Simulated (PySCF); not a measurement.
**Geometry relaxation, with input and output: B2O3 (charge +1) (part 1 of 2)**

System: B2O3 (boron oxide (B2O3)), charge +1, multiplicity 2.
Method: PBE/6-31G*, UKS (PySCF 2.14.0).

The atoms were displaced at random from an optimised geometry. The geometry is that of the parent species in another charge or spin state. Figures and captions count atoms from 1; the log counts them from 0 in places.

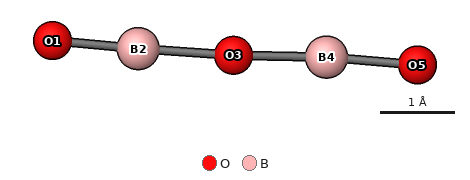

*The structure as given in the input (ball-and-stick view, seen at a tilt; atoms are numbered from 1 in the order of the input).*

Summary

| quantity | value |
| --- | --- |
| outcome | converged |
| total energy | −274.791307 hartree |
| basis functions | 70 |
| ⟨S²⟩ | 0.759 |
| zero-point energy | 0.016486 hartree |
| wavenumbers, lowest and highest | 85 and 1951 cm⁻¹ |
| hardware | 1 thread of Intel Xeon (Sapphire Rapids), 16 GiB of memory available, shared host |
| wall time | 7.8 min |
| peak memory | 1.2 GiB |

Remarks

Also noted for this run: dipole of an ion depends on the origin; symmetry number missed.

Input (input.py)
```python
import numpy
from pyscf import gto, dft, symm
from pyscf.hessian import thermo
from pyscf.geomopt.geometric_solver import kernel as optimise

system = gto.M(
    atom='mol.xyz',
    charge=1,
    max_memory=1860,
    verbose=3,
    spin=1,
    basis='6-31g*',
)

ks = dft.UKS(system, xc='pbe')
ks.grids.level = 4
ks.conv_tol = 1e-10
ks = ks.newton()
converged, mol_eq = optimise(ks, maxsteps=80)
print('converged:', converged)
print(mol_eq.tostring())

ks.reset(mol_eq)
system = mol_eq
ks.kernel()
energy = ks.e_tot
print(f'total energy: {energy:.8f} hartree')
hess = ks.Hessian().kernel()
modes = thermo.harmonic_analysis(system, hess)
print('frequencies (1/cm)', numpy.round(modes['freq_wavenumber'], 1))
symm.geom.TOLERANCE = 1e-3  # for the symmetry number
th = thermo.thermo(ks, modes['freq_au'], 298.15, 101325)
thermo.dump_thermo(system, th)
```

File mol.xyz
```
5
B2O3
O     -0.906765     0.245437    -2.298738
B     -0.483701     0.113840    -1.212752
O     -0.010145     0.005970    -0.005184
B      0.531303    -0.088655     1.142800
O      0.965820    -0.201587     2.301466
```

Launch command:
```bash
OMP_NUM_THREADS=1 python input.py
```

Output
```
#|     Arguments passed to driver run_optimizer():      |#
customengine              <pyscf.geomopt.geometric_solver.PySCFEngine object>
maxiter                   80
----------------------------------------------------------
Custom engine selected.
Bonds will be generated from interatomic distances less than 1.20 times sum of covalent radii
15 internal coordinates being used (instead of 15 Cartesians)
Internal coordinate system (atoms numbered from 1):
Distance 1-2
Distance 2-3
Distance 3-4
Distance 4-5
LinearAngleX 1-2-3
LinearAngleY 1-2-3
LinearAngleX 2-3-4
LinearAngleY 2-3-4
LinearAngleX 3-4-5
LinearAngleY 3-4-5
Translation-X 1-5
Translation-Y 1-5
Translation-Z 1-5
Rotation-A 1-5
Rotation-B 1-5
Rotation-C 1-5
<class 'geometric.internal.Distance'> : 4
<class 'geometric.internal.LinearAngle'> : 6
<class 'geometric.internal.TranslationX'> : 1
<class 'geometric.internal.TranslationY'> : 1
<class 'geometric.internal.TranslationZ'> : 1
<class 'geometric.internal.RotationA'> : 1
<class 'geometric.internal.RotationB'> : 1
<class 'geometric.internal.RotationC'> : 1
> ===== Optimization Info: ====
> Job type: Energy minimization
> Maximum number of optimization cycles: 80
> Initial / maximum trust radius (Angstrom): 0.100 / 0.300
> Convergence Criteria:
> Will converge when all 5 criteria are reached:
>  |Delta-E| < 1.00e-06
>  RMS-Grad  < 3.00e-04
>  Max-Grad  < 4.50e-04
>  RMS-Disp  < 1.20e-03
>  Max-Disp  < 1.80e-03
> === End Optimization Info ===

Geometry optimization cycle 1
Cartesian coordinates (Angstrom)
 Atom        New coordinates             dX        dY        dZ
   O  -0.906765   0.245437  -2.298738    0.000000  0.000000  0.000000
   B  -0.483701   0.113840  -1.212752    0.000000 -0.000000  0.000000
   O  -0.010145   0.005970  -0.005184    0.000000 -0.000000  0.000000
   B   0.531303  -0.088655   1.142800    0.000000  0.000000  0.000000
   O   0.965820  -0.201587   2.301466    0.000000  0.000000  0.000000

WARN: Mole.unit (angstrom) is changed to Bohr

WARN: HOMO -0.431988758584353 >= LUMO -0.431988758584353

converged SCF energy = -274.780632732018  <S^2> = 0.75715159  2S+1 = 2.0071388
--------------- SecondOrderUKS_Scanner gradients ---------------
         x                y                z
0 O     0.0470266079    -0.0136046822     0.1198480139
1 B    -0.0393661872     0.0112273163    -0.0997509411
2 O     0.0034904948    -0.0007011762     0.0099918406
3 B     0.0010943666     0.0009848589    -0.0052742870
4 O    -0.0122365881     0.0020947808    -0.0248184035
----------------------------------------------
cycle 1: E = -274.780632732  dE = -274.781  norm(grad) = 0.171169
Step    0 : Gradient = 7.655e-02/1.295e-01 (rms/max) Energy = -274.7806327320
Hessian Eigenvalues: 5.00000e-02 5.00000e-02 5.00000e-02 ... 7.53548e-01 8.60303e-01 1.19717e+00

Geometry optimization cycle 2
Cartesian coordinates (Angstrom)
 Atom        New coordinates             dX        dY        dZ
   O  -0.928125   0.247980  -2.364329   -0.021360  0.002543 -0.065591
   B  -0.486842   0.118698  -1.223395   -0.003141  0.004858 -0.010643
   O  -0.013509   0.007989   0.002467   -0.003364  0.002019  0.007651
   B   0.530381  -0.092914   1.173748   -0.000922 -0.004259  0.030948
   O   0.994147  -0.206806   2.339301    0.028327 -0.005219  0.037835
converged SCF energy = -274.790440380278  <S^2> = 0.75836099  2S+1 = 2.0083436
--------------- SecondOrderUKS_Scanner gradients ---------------
         x                y                z
0 O     0.0100204195    -0.0022450055     0.0252537708
1 B    -0.0118955157     0.0021414476    -0.0294952604
2 O     0.0037759593    -0.0009781962     0.0122460196
3 B    -0.0010857521     0.0016199153    -0.0105633444
4 O    -0.0008083724    -0.0005369891     0.0025569672
----------------------------------------------
cycle 2: E = -274.79044038  dE = -0.00980765  norm(grad) = 0.0452472
Step    1 : Displace = 4.049e-02/6.889e-02 (rms/max) Trust = 1.000e-01 (=) Grad = 2.024e-02/3.188e-02 (rms/max) E (change) = -274.7904403803 (-9.808e-03) Quality = 1.144
Hessian Eigenvalues: 5.00000e-02 5.00000e-02 5.00000e-02 ... 7.21276e-01 8.80256e-01 9.91113e-01

Geometry optimization cycle 3
Cartesian coordinates (Angstrom)
 Atom        New coordinates             dX        dY        dZ
   O  -0.929563   0.246256  -2.378115   -0.001437 -0.001724 -0.013786
   B  -0.484445   0.122248  -1.220892    0.002397  0.003551  0.002503
   O  -0.018337   0.009675   0.003113   -0.004828  0.001686  0.000647
   B   0.523099  -0.095588   1.183388   -0.007282 -0.002673  0.009639
   O   1.004850  -0.207722   2.340422    0.010703 -0.000916  0.001121
converged SCF energy = -274.791146184439  <S^2> = 0.75865382  2S+1 = 2.0086352
--------------- SecondOrderUKS_Scanner gradients ---------------
         x                y                z
0 O     0.0026148855    -0.0002834178     0.0064274711
1 B    -0.0041571204     0.0002885918    -0.0102608694
2 O     0.0017878411    -0.0005118939     0.0067732459
3 B    -0.0008496404     0.0010966091    -0.0069639906
4 O     0.0006081113    -0.0005890490     0.0040210783
----------------------------------------------
cycle 3: E = -274.791146184  dE = -0.000705804  norm(grad) = 0.0169565
Step    2 : Displace = 9.992e-03/1.353e-02 (rms/max) Trust = 1.414e-01 (+) Grad = 7.583e-03/1.107e-02 (rms/max) E (change) = -274.7911461844 (-7.058e-04) Quality = 1.312
Hessian Eigenvalues: 4.99993e-02 5.00000e-02 5.00000e-02 ... 7.20446e-01 8.39059e-01 1.02498e+00

Geometry optimization cycle 4
Cartesian coordinates (Angstrom)
 Atom        New coordinates             dX        dY        dZ
   O  -0.928488   0.244030  -2.382856    0.001075 -0.002226 -0.004741
   B  -0.481900   0.125498  -1.217743    0.002545  0.003250  0.003150
   O  -0.021841   0.011094   0.002956   -0.003504  0.001419 -0.000158
   B   0.516247  -0.097853   1.189008   -0.006852 -0.002265  0.005620
   O   1.011206  -0.207976   2.336809    0.006356 -0.000254 -0.003613
converged SCF energy = -274.791281395616  <S^2> = 0.75873307  2S+1 = 2.0087141
--------------- SecondOrderUKS_Scanner gradients ---------------
         x                y                z
0 O    -0.0002320924     0.0002880092    -0.0007230524
1 B    -0.0001616405    -0.0003679302    -0.0004903522
2 O     0.0001634647    -0.0001079204     0.0019255672
3 B    -0.0000562523     0.0004592399    -0.0024360703
4 O     0.0002892522    -0.0002713198     0.0017219228
----------------------------------------------
cycle 4: E = -274.791281396  dE = -0.000135211  norm(grad) = 0.00375214
Step    3 : Displace = 6.277e-03/9.024e-03 (rms/max) Trust = 2.000e-01 (+) Grad = 1.678e-03/2.480e-03 (rms/max) E (change) = -274.7912813956 (-1.352e-04) Quality = 1.162
Hessian Eigenvalues: 4.99970e-02 5.00000e-02 5.00000e-02 ... 7.22313e-01 8.30181e-01 1.08752e+00

Geometry optimization cycle 5
Cartesian coordinates (Angstrom)
 Atom        New coordinates             dX        dY        dZ
   O  -0.927781   0.242853  -2.382901    0.000708 -0.001178 -0.000045
   B  -0.480992   0.127080  -1.216911    0.000908  0.001582  0.000832
   O  -0.022515   0.011719   0.002614   -0.000674  0.000626 -0.000341
   B   0.513453  -0.098822   1.190580   -0.002793 -0.000969  0.001572
   O   1.012848  -0.208049   2.334938    0.001642 -0.000073 -0.001870
converged SCF energy = -274.791292555442  <S^2> = 0.75871808  2S+1 = 2.0086992
--------------- SecondOrderUKS_Scanner gradients ---------------
         x                y                z
0 O    -0.0003650784     0.0002230835    -0.0009742711
1 B     0.0004196473    -0.0003245947     0.0008098300
2 O    -0.0003237439     0.0000164906     0.0003317865
3 B     0.0003403474     0.0001792282    -0.0005145293
4 O    -0.0000689913    -0.0000943383     0.0003458734
----------------------------------------------
cycle 5: E = -274.791292555  dE = -1.11598e-05  norm(grad) = 0.00168247
Step    4 : Displace = 2.131e-03/3.242e-03 (rms/max) Trust = 2.828e-01 (+) Grad = 7.524e-04/1.064e-03 (rms/max) E (change) = -274.7912925554 (-1.116e-05) Quality = 1.275
Hessian Eigenvalues: 4.99762e-02 5.00000e-02 5.00000e-02 ... 7.21086e-01 8.51630e-01 9.54509e-01

Geometry optimization cycle 6
Cartesian coordinates (Angstrom)
 Atom        New coordinates             dX        dY        dZ
   O  -0.927612   0.242014  -2.382475    0.000169 -0.000839  0.000426
   B  -0.480546   0.128270  -1.216825    0.000446  0.001189  0.000086
   O  -0.022170   0.012155   0.002230    0.000345  0.000435 -0.000384
   B   0.511779  -0.099482   1.191297   -0.001674 -0.000661  0.000717
   O   1.013367  -0.208167   2.334213    0.000519 -0.000118 -0.000725
converged SCF energy = -274.791295563589  <S^2> = 0.75870207  2S+1 = 2.0086832
--------------- SecondOrderUKS_Scanner gradients ---------------
         x                y                z
0 O    -0.0001557360     0.0000994499    -0.0003759539
1 B     0.0003606675    -0.0001729710     0.0005432220
2 O    -0.0004492588     0.0000421602    -0.0002215548
3 B     0.0004247835     0.0000405973     0.0002698975
4 O    -0.0001786202    -0.0000094239    -0.0002164989
----------------------------------------------
cycle 6: E = -274.791295564  dE = -3.00815e-06  norm(grad) = 0.00110321
Step    5 : Displace = 1.170e-03/1.822e-03 (rms/max) Trust = 3.000e-01 (+) Grad = 4.934e-04/6.746e-04 (rms/max) E (change) = -274.7912955636 (-3.008e-06) Quality = 1.351
Hessian Eigenvalues: 4.98446e-02 5.00000e-02 5.00000e-02 ... 7.18893e-01 8.44339e-01 1.01770e+00

Geometry optimization cycle 7
Cartesian coordinates (Angstrom)
 Atom        New coordinates             dX        dY        dZ
   O  -0.927972   0.241385  -2.382090   -0.000360 -0.000629  0.000385
   B  -0.480263   0.129237  -1.217003    0.000282  0.000967 -0.000178
   O  -0.021058   0.012525   0.001757    0.001111  0.000371 -0.000473
   B   0.510715  -0.099987   1.191662   -0.001065 -0.000505  0.000364
   O   1.013185  -0.208355   2.334229   -0.000182 -0.000188  0.000016
converged SCF energy = -274.791296962216  <S^2> = 0.75869442  2S+1 = 2.0086756
--------------- SecondOrderUKS_Scanner gradients ---------------
         x                y                z
0 O     0.0000220682     0.0000022188     0.0001148011
1 B     0.0001906750    -0.0000287930     0.0000433568
2 O    -0.0003962267     0.0000252471    -0.0002601990
3 B     0.0003118717    -0.0000210118     0.0003961053
4 O    -0.0001267820     0.0000221629    -0.0002946571
----------------------------------------------
cycle 7: E = -274.791296962  dE = -1.39863e-06  norm(grad) = 0.000797538
Step    6 : Displace = 9.407e-04/1.287e-03 (rms/max) Trust = 3.000e-01 (=) Grad = 3.567e-04/5.046e-04 (rms/max) E (change) = -274.7912969622 (-1.399e-06) Quality = 1.430
Hessian Eigenvalues: 4.73111e-02 4.99999e-02 5.00000e-02 ... 7.19134e-01 8.40288e-01 1.16508e+00

Geometry optimization cycle 8
Cartesian coordinates (Angstrom)
 Atom        New coordinates             dX        dY        dZ
   O  -0.928912   0.240897  -2.381723   -0.000940 -0.000488  0.000367
   B  -0.479990   0.130084  -1.217260    0.000273  0.000847 -0.000257
   O  -0.019060   0.012894   0.001039    0.001999  0.000368 -0.000718
   B   0.510038  -0.100415   1.191855   -0.000677 -0.000427  0.000194
   O   1.012256  -0.208631   2.334770   -0.000929 -0.000276  0.000541
converged SCF energy = -274.791298017256  <S^2> = 0.75869352  2S+1 = 2.0086747
--------------- SecondOrderUKS_Scanner gradients ---------------
         x                y                z
0 O     0.0001085357    -0.0000612272     0.0003507482
1 B     0.0000539990     0.0000858059    -0.0003286540
2 O    -0.0002639414    -0.0000097438    -0.0000710516
3 B     0.0001131785    -0.0000442771     0.0002080375
4 O    -0.0000103407     0.0000293241    -0.0001594548
----------------------------------------------
cycle 8: E = -274.791298017  dE = -1.05504e-06  norm(grad) = 0.000645055
Step    7 : Displace = 1.279e-03/2.204e-03 (rms/max) Trust = 3.000e-01 (=) Grad = 2.885e-04/3.722e-04 (rms/max) E (change) = -274.7912980173 (-1.055e-06) Quality = 1.526
Hessian Eigenvalues: 2.77619e-02 4.99997e-02 5.00000e-02 ... 7.19561e-01 8.65385e-01 1.11203e+00

Geometry optimization cycle 9
Cartesian coordinates (Angstrom)
 Atom        New coordinates             dX        dY        dZ
   O  -0.930832   0.240482  -2.381155   -0.001920 -0.000415  0.000568
   B  -0.479583   0.130961  -1.217594    0.000407  0.000877 -0.000334
   O  -0.015363   0.013362  -0.000304    0.003697  0.000468 -0.001343
   B   0.509639  -0.100850   1.191949   -0.000399 -0.000435  0.000093
   O   1.010032  -0.209089   2.335968   -0.002224 -0.000458  0.001198
converged SCF energy = -274.791299291476  <S^2> = 0.75869693  2S+1 = 2.0086781
--------------- SecondOrderUKS_Scanner gradients ---------------
         x                y                z
0 O     0.0001260472    -0.0001040965     0.0003934995
1 B    -0.0000419356     0.0001820100    -0.0005509644
2 O    -0.0000859291    -0.0000540948     0.0002263018
3 B    -0.0001261428    -0.0000503020    -0.0001390477
4 O     0.0001292136     0.0000264852     0.0000700082
----------------------------------------------
cycle 9: E = -274.791299291  dE = -1.27422e-06  norm(grad) = 0.000801007
Step    8 : Displace = 2.322e-03/4.047e-03 (rms/max) Trust = 3.000e-01 (=) Grad = 3.582e-04/5.818e-04 (rms/max) E (change) = -274.7912992915 (-1.274e-06) Quality = 1.585
Hessian Eigenvalues: 1.40391e-02 4.99992e-02 5.00000e-02 ... 7.23614e-01 9.52580e-01 1.00884e+00
```
